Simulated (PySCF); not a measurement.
Geometry relaxation of SiH6OF2

- system: SiH6OF2
- method: PBE0-D3(BJ)/def2-SVPD geometry optimisation, gas phase (PySCF 2.14.0)

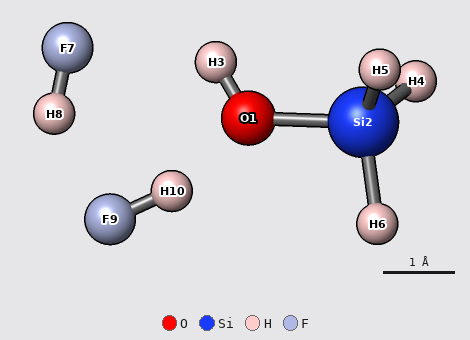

Figure 1. The structure as given in the input (ball-and-stick view, seen at a tilt; atoms are numbered from 1 in the order of the input).

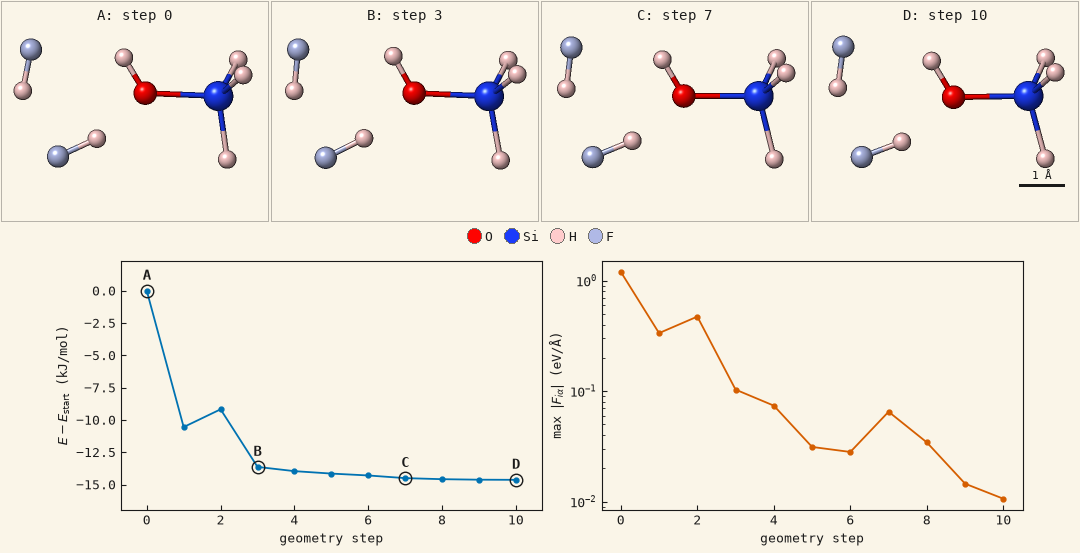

Figure 2. Frames of the relaxation (ball-and-stick view, seen at a tilt) above the curves, on which the letters mark them (steps are counted from 0).

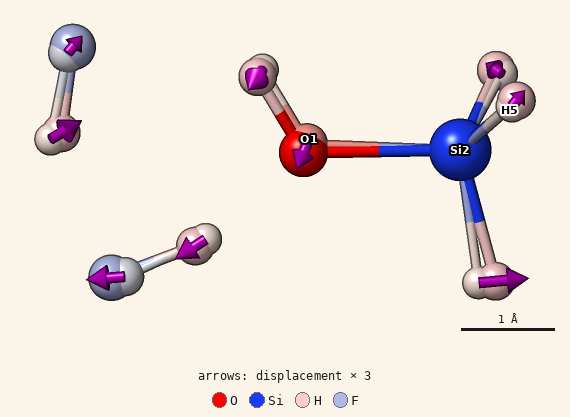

Figure 3. Start (faint) and end (solid) with the displacements as pink arrows, magnified 3 times (ball-and-stick view, seen at a tilt). The two geometries are laid on each other by the best rigid fit. Over 10 geometry steps the energy falls by 14.6 kJ/mol. The largest force component goes from 1.2 to 0.011 eV/Å. H6 moves most after the best rigid fit: 0.18 Å. Largest moves by element: H 0.18 Å, F 0.14 Å, O 0.10 Å, Si 0.01 Å. Among the contacts that change: Si2–H4 1.437 → 1.489 Å, O1–Si2 1.656 → 1.696 Å, O1–H3 0.938 → 0.969 Å, Si2–H5 1.459 → 1.489 Å. Among the angles that change: O1–Si2–H6 100.8° → 104.6°, Si2–O1–H3 123.6° → 120.5°, H4–Si2–H6 113.9° → 111.3°. (Atoms are counted from 1 in the order of the input.)

These pictures come from the run below.

### Input file
```
{"job": {"xc": "PBE0", "basis": "def2-SVPD", "d3": "d3bj", "grid": 2, "kind": "geom", "shake": 0.01}, "charge": 0, "multiplicity": 1, "parts": [{"atoms": "0-5", "charge": 0, "multiplicity": 1}, {"atoms": "6-7", "charge": 0, "multiplicity": 1}, {"atoms": "8-9", "charge": 0, "multiplicity": 1}]}
O     -0.169148    -0.585956    -0.192636
Si     0.238337     0.983597     0.141853
H     -0.244990    -1.253056     0.462403
H     -0.667699     1.538732     1.108529
H      1.601934     0.982150     0.661443
H      0.128086     1.582668    -1.184702
F     -0.632820    -3.318005     0.125771
H     -0.751066    -3.234017    -0.815355
F     -0.745007    -2.050825    -2.046184
H     -0.521596    -1.330263    -1.446142
```

The first line tells a small driver script what to run in PySCF; the rest is the geometry in Å.

Launch command:
```bash
OMP_NUM_THREADS=1 python <driver script> task.json out
```

### Output
```
step   0  E = -567.38554209  max force = 0.023338
step   1  E = -567.38955992  max force = 0.006509
step   2  E = -567.38903690  max force = 0.009183
step   3  E = -567.39073471  max force = 0.002005
step   4  E = -567.39085960  max force = 0.001435
step   5  E = -567.39093120  max force = 0.000608
step   6  E = -567.39098705  max force = 0.000547
step   7  E = -567.39106511  max force = 0.001263
step   8  E = -567.39109660  max force = 0.000668
step   9  E = -567.39111167  max force = 0.000282
step  10  E = -567.39111562  max force = 0.000206
optimisation converged
```

### Trajectory as extended XYZ (Å, eV, eV/Å), 11 frames, from step=0 to step=10
```
10
Properties=species:S:1:pos:R:3:forces:R:3 step=0 energy=-15439.34701
O    -0.1691   -0.5860   -0.1926   -0.2971  -0.0028  -1.1517
Si    0.2383    0.9836    0.1419    0.5291   0.1799  -0.3651
H    -0.2450   -1.2531    0.4624   -0.1012  -1.2001   1.0730
H    -0.6677    1.5387    1.1085   -0.6888   0.5030   0.6922
H     1.6019    0.9821    0.6614    0.5790   0.1946   0.2134
H     0.1281    1.5827   -1.1847    0.0184   0.4645  -0.3559
F    -0.6328   -3.3180    0.1258   -0.1006  -0.1585  -0.4978
H    -0.7511   -3.2340   -0.8154    0.1289   0.2648   0.6679
F    -0.7450   -2.0508   -2.0462   -0.1130  -0.1888  -0.4212
H    -0.5216   -1.3303   -1.4461    0.0454  -0.0567   0.1452
10
Properties=species:S:1:pos:R:3:forces:R:3 step=1 energy=-15439.45634
O    -0.1301   -0.6595   -0.1722    0.0353   0.1546   0.0061
Si    0.2993    0.9565    0.1700   -0.0051  -0.1801  -0.0463
H    -0.1748   -1.3393    0.5141    0.0595   0.0754   0.0177
H    -0.6522    1.5177    1.1591   -0.0601   0.0332   0.0827
H     1.6878    1.0042    0.7003    0.0187  -0.0139   0.0157
H     0.1950    1.6579   -1.1344   -0.0034  -0.0436  -0.0064
F    -0.6337   -3.4654    0.0465   -0.0057   0.2261   0.0660
H    -0.7744   -3.0378   -0.7809   -0.0409  -0.3347  -0.1918
F    -0.8250   -2.0281   -2.0876    0.0614   0.0612   0.2396
H    -0.5301   -1.3649   -1.4402   -0.0597   0.0219  -0.1834
10
Properties=species:S:1:pos:R:3:forces:R:3 step=2 energy=-15439.44211
O    -0.1152   -0.6505   -0.1581    0.0863   0.4616  -0.0081
Si    0.3038    0.9623    0.1839   -0.0334  -0.1929   0.0237
H    -0.1445   -1.3234    0.5347   -0.0330  -0.1032  -0.1457
H    -0.6518    1.5218    1.1778    0.0080   0.0352   0.0192
H     1.6942    1.0085    0.7113    0.0151   0.0385   0.0202
H     0.1940    1.6502   -1.1268    0.0030   0.0159  -0.0015
F    -0.6379   -3.3588    0.0639   -0.0185  -0.2712   0.1721
H    -0.7893   -3.1891   -0.8500    0.0665   0.2722   0.1200
F    -0.8192   -2.0520   -2.0279   -0.0324   0.2160  -0.4459
H    -0.5352   -1.3069   -1.4767   -0.0615  -0.4722   0.2459
10
Properties=species:S:1:pos:R:3:forces:R:3 step=3 energy=-15439.48831
O    -0.1108   -0.6224   -0.1786   -0.0303  -0.0454   0.0019
Si    0.3091    0.9794    0.1912   -0.0270  -0.0591  -0.0527
H    -0.1451   -1.3140    0.4958    0.0143  -0.0031  -0.0131
H    -0.6487    1.5327    1.1882    0.0212   0.0072   0.0100
H     1.6996    1.0202    0.7200    0.0021   0.0217   0.0249
H     0.1997    1.6705   -1.1174    0.0147   0.0559   0.0177
F    -0.6428   -3.3796    0.0764   -0.0137  -0.0322  -0.0609
H    -0.7809   -3.1734   -0.8328    0.0200   0.0833   0.1031
F    -0.8240   -2.0278   -2.0831    0.0130  -0.0122   0.0282
H    -0.5419   -1.3584   -1.4432   -0.0142  -0.0163  -0.0590
10
Properties=species:S:1:pos:R:3:forces:R:3 step=4 energy=-15439.49171
O    -0.1164   -0.6338   -0.1877   -0.0091   0.0507  -0.0200
Si    0.3051    0.9684    0.1860    0.0065  -0.0184   0.0052
H    -0.1472   -1.3271    0.4851    0.0195   0.0012   0.0059
H    -0.6469    1.5209    1.1879   -0.0076  -0.0063   0.0101
H     1.6938    1.0126    0.7209   -0.0007  -0.0078   0.0054
H     0.2015    1.6822   -1.1116    0.0008  -0.0012   0.0069
F    -0.6436   -3.4078    0.0739    0.0113   0.0429   0.0690
H    -0.7763   -3.1196   -0.8122   -0.0157  -0.0349  -0.0738
F    -0.8223   -2.0442   -2.0776   -0.0035  -0.0007   0.0038
H    -0.5427   -1.3531   -1.4607   -0.0016  -0.0255  -0.0125
10
Properties=species:S:1:pos:R:3:forces:R:3 step=5 energy=-15439.49365
O    -0.1153   -0.6268   -0.1934   -0.0126   0.0097  -0.0229
Si    0.3063    0.9719    0.1905    0.0029  -0.0101   0.0008
H    -0.1419   -1.3237    0.4760    0.0127  -0.0029   0.0057
H    -0.6464    1.5185    1.1955   -0.0020  -0.0059   0.0053
H     1.6947    1.0115    0.7266   -0.0001  -0.0039   0.0061
H     0.2036    1.6924   -1.1035    0.0023   0.0072   0.0083
F    -0.6434   -3.3896    0.0797    0.0077   0.0168   0.0312
H    -0.7778   -3.1351   -0.8169   -0.0073   0.0023  -0.0143
F    -0.8245   -2.0479   -2.0806    0.0025  -0.0096  -0.0010
H    -0.5429   -1.3592   -1.4625   -0.0060  -0.0037  -0.0191
10
Properties=species:S:1:pos:R:3:forces:R:3 step=6 energy=-15439.49517
O    -0.1150   -0.6215   -0.2078   -0.0135  -0.0118  -0.0200
Si    0.3071    0.9713    0.1963    0.0032   0.0056   0.0058
H    -0.1343   -1.3249    0.4555    0.0050  -0.0071   0.0042
H    -0.6465    1.5060    1.2075    0.0000  -0.0069   0.0003
H     1.6943    1.0033    0.7364   -0.0004  -0.0046   0.0032
H     0.2076    1.7100   -1.0875    0.0017   0.0075   0.0060
F    -0.6407   -3.3693    0.0904    0.0009   0.0064  -0.0022
H    -0.7805   -3.1398   -0.8130    0.0055   0.0169   0.0281
F    -0.8246   -2.0590   -2.0862   -0.0051  -0.0099  -0.0057
H    -0.5467   -1.3638   -1.4746    0.0027   0.0039  -0.0197
10
Properties=species:S:1:pos:R:3:forces:R:3 step=7 energy=-15439.49730
O    -0.1185   -0.6132   -0.2419    0.0089  -0.0353  -0.0213
Si    0.3068    0.9649    0.2098    0.0026   0.0226   0.0145
H    -0.1220   -1.3320    0.4063   -0.0156  -0.0078   0.0033
H    -0.6483    1.4712    1.2347    0.0008  -0.0063  -0.0054
H     1.6913    0.9767    0.7584   -0.0003  -0.0057  -0.0029
H     0.2158    1.7478   -1.0481    0.0001   0.0026   0.0008
F    -0.6350   -3.3270    0.1166    0.0024  -0.0047  -0.0413
H    -0.7811   -3.1366   -0.7957    0.0065   0.0272   0.0650
F    -0.8324   -2.0852   -2.0991    0.0131  -0.0039  -0.0037
H    -0.5482   -1.3735   -1.5112   -0.0184   0.0114  -0.0091
10
Properties=species:S:1:pos:R:3:forces:R:3 step=8 energy=-15439.49815
O    -0.1183   -0.6128   -0.2653    0.0057  -0.0176  -0.0033
Si    0.3074    0.9565    0.2164   -0.0019   0.0191   0.0096
H    -0.1193   -1.3402    0.3743   -0.0158  -0.0064   0.0045
H    -0.6507    1.4445    1.2473    0.0010  -0.0047  -0.0046
H     1.6898    0.9558    0.7706   -0.0004  -0.0060  -0.0043
H     0.2222    1.7653   -1.0255    0.0002  -0.0002  -0.0012
F    -0.6266   -3.3044    0.1317   -0.0051  -0.0035  -0.0256
H    -0.7837   -3.1258   -0.7809    0.0187   0.0168   0.0343
F    -0.8294   -2.1015   -2.1077   -0.0213  -0.0097  -0.0056
H    -0.5589   -1.3752   -1.5322    0.0191   0.0122  -0.0039
10
Properties=species:S:1:pos:R:3:forces:R:3 step=9 energy=-15439.49856
O    -0.1203   -0.6152   -0.2710    0.0145  -0.0041  -0.0026
Si    0.3068    0.9517    0.2184   -0.0035   0.0042   0.0028
H    -0.1258   -1.3443    0.3670   -0.0141  -0.0012   0.0031
H    -0.6526    1.4350    1.2499    0.0003  -0.0011  -0.0006
H     1.6885    0.9456    0.7741    0.0002  -0.0026  -0.0024
H     0.2245    1.7672   -1.0194    0.0004  -0.0018  -0.0008
F    -0.6238   -3.2991    0.1364    0.0035   0.0015   0.0000
H    -0.7796   -3.1164   -0.7752    0.0024   0.0028  -0.0009
F    -0.8354   -2.1056   -2.1089   -0.0033  -0.0044  -0.0030
H    -0.5564   -1.3759   -1.5417   -0.0004   0.0067   0.0044
10
Properties=species:S:1:pos:R:3:forces:R:3 step=10 energy=-15439.49867
O    -0.1201   -0.6180   -0.2697    0.0096   0.0058   0.0010
Si    0.3070    0.9498    0.2177   -0.0035  -0.0039  -0.0015
H    -0.1331   -1.3454    0.3702   -0.0074  -0.0005   0.0004
H    -0.6533    1.4346    1.2475    0.0003   0.0002   0.0014
H     1.6886    0.9437    0.7736    0.0004  -0.0006  -0.0003
H     0.2257    1.7628   -1.0219    0.0006  -0.0010   0.0000
F    -0.6220   -3.3001    0.1353    0.0027   0.0025   0.0084
H    -0.7775   -3.1137   -0.7755   -0.0003  -0.0020  -0.0106
F    -0.8369   -2.1042   -2.1082   -0.0023  -0.0029  -0.0026
H    -0.5567   -1.3749   -1.5405   -0.0002   0.0023   0.0040
```

### Key numbers

```json
{"quantity": "outcome", "value": "converged"}
{"quantity": "total energy", "value": "−567.391116 hartree"}
{"quantity": "dipole moment", "value": "3.13 D"}
{"quantity": "point group", "value": "Cs"}
{"quantity": "hardware", "value": "1 CPU thread, shared host"}
{"quantity": "wall time", "value": "2 min"}
{"quantity": "peak memory", "value": "0.57 GiB"}
```

Hardware used: one thread of Arm Neoverse N1. The machine was shared with other jobs.
